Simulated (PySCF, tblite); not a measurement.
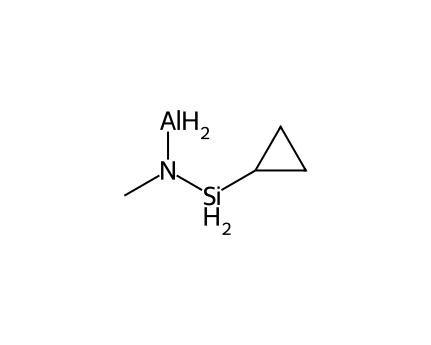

Give its SMILES.

Answer. C[N]([AlH2])[SiH2]C1CC1

What is the molecular formula?

Answer. C4H12AlNSi.

An optimisation with GFN2-xTB gave a structure of which point group?

Answer. C1. Other conformers may differ.

More results for the same structure follow; atom numbers are the same in all pictures, views and colours differ. The computed structure is the end point of a GFN2-xTB optimisation. A GFN2-xTB frequency run at this geometry shows a minimum.

## NMR shielding

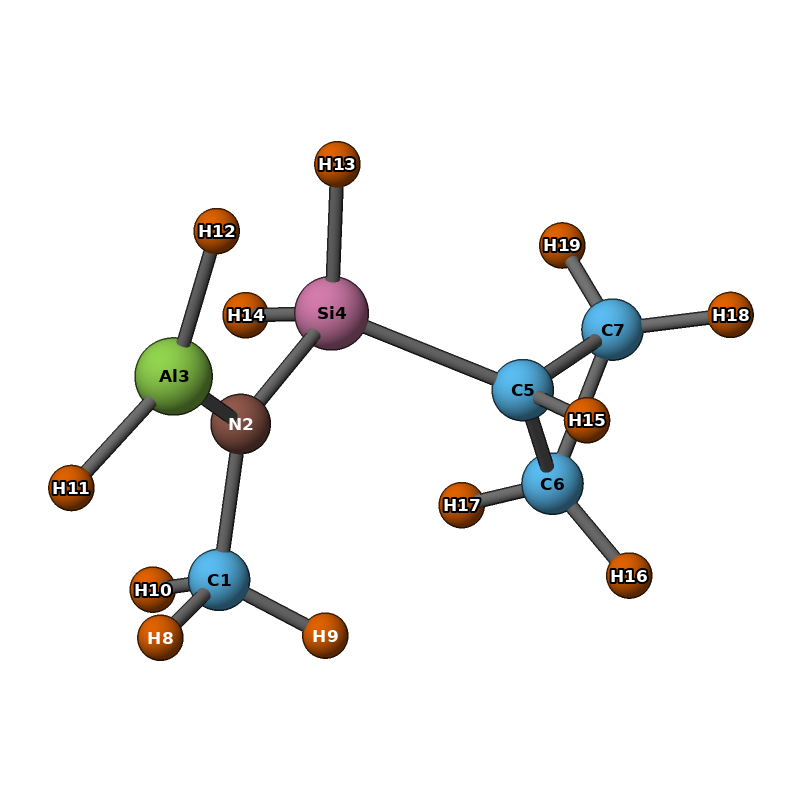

The questions are on isotropic NMR shieldings of the H atoms. A GFN2-xTB frequency run at this geometry shows a minimum. Level of theory: GIAO PBE0/pcSseg-1 NMR shielding, non-relativistic, gas phase (PySCF 2.14.0).

Which H atom is the most shielded (lowest chemical shift)?

Answer. H15 (32.07 ppm).

Which H atom is the least shielded (highest chemical shift)?

Answer. H13 (26.53 ppm).

How wide is the range of H shifts?

Answer. 5.54 ppm.

List the isotropic NMR shieldings of the H atoms.

```json
{"atom": "H8", "σ (ppm)": "27.92"}
{"atom": "H9", "σ (ppm)": "28.33"}
{"atom": "H10", "σ (ppm)": "28.71"}
{"atom": "H11", "σ (ppm)": "26.95"}
{"atom": "H12", "σ (ppm)": "27.01"}
{"atom": "H13", "σ (ppm)": "26.53"}
{"atom": "H14", "σ (ppm)": "27.49"}
{"atom": "H15", "σ (ppm)": "32.07"}
{"atom": "H16", "σ (ppm)": "30.96"}
{"atom": "H17", "σ (ppm)": "31.36"}
{"atom": "H18", "σ (ppm)": "31.17"}
{"atom": "H19", "σ (ppm)": "31.71"}
```

## Ring current

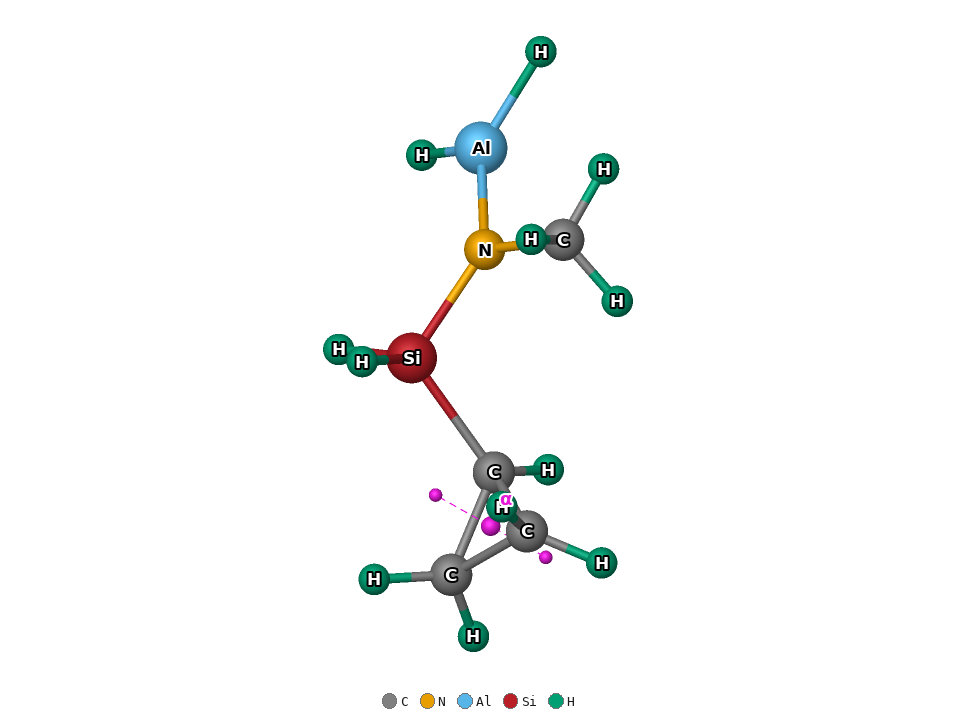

The small points mark where nucleus-independent chemical shifts (NICS) were computed: at the centre of each lettered ring and 1 Å above and below it. A GFN2-xTB frequency run at this geometry shows a minimum. Method: GIAO PBE0/pcSseg-1 NMR shielding, non-relativistic, gas phase (PySCF 2.14.0).

Give NICS(0), NICS(1) and the out-of-plane component NICS(1)zz for each ring (means of the two sides).

| ring | members | NICS(0) | NICS(1) | NICS(1)zz |
| --- | --- | --- | --- | --- |
| α | C3 | −45.5 | −8.9 | −23.8 |

Values in ppm.

## Electronic properties

A GFN2-xTB frequency run at this geometry shows a minimum. Level of theory: PBE0/pcSseg-1, gas phase (PySCF 2.14.0).

Predict the main results.

- dipole moment: 1.31 D
- HOMO energy (Kohn–Sham orbital): −6.87 eV
- LUMO energy (Kohn–Sham orbital): −0.89 eV
- HOMO–LUMO gap: 5.98 eV

The geometry is semi-empirical. Around Al, Si such bond lengths and angles can be off by a tenth of an ångström or more and by several degrees, and values that hang on the shape move with them.

Wall time with 19 atoms in the input: PBE0/pcSseg-1 NMR shielding in PySCF, 60 s, on one thread of Arm Neoverse N1. The hosts were shared with other jobs, which can slow a run.
